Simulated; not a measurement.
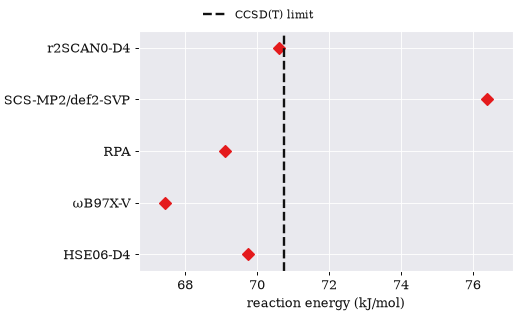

Electronic reaction energy of B₂H₃Cl (BBCl) + H₂ ([H][H]) → B₂H₄ (BB) + HCl (Cl) (SMILES in brackets) at several levels (functionals in def2-TZVPP unless a basis is named), isolated molecules at PBE0-D4 triple-zeta geometries, minima by their frequencies, no zero-point or thermal terms. The line is frozen-core CCSD(T) at the basis limit (MP2 extrapolated from triple and quadruple zeta, plus CCSD(T) less MP2 in a smaller set). RPA holds a correlation term that converges slowly with the basis, so part of the distance to the limit is basis error. The distance of SCS-MP2/def2-SVP to the limit includes basis error.

**What range do the values span, the line included?**

From 67.4 kJ/mol (ωB97X-V) to 76.4 kJ/mol (SCS-MP2/def2-SVP).

**Which level comes closest to the line (CCSD(T) limit), and which misses most?**

Closest r2SCAN0-D4 (70.6 kJ/mol), against 70.8 kJ/mol; farthest SCS-MP2/def2-SVP (76.4 kJ/mol).
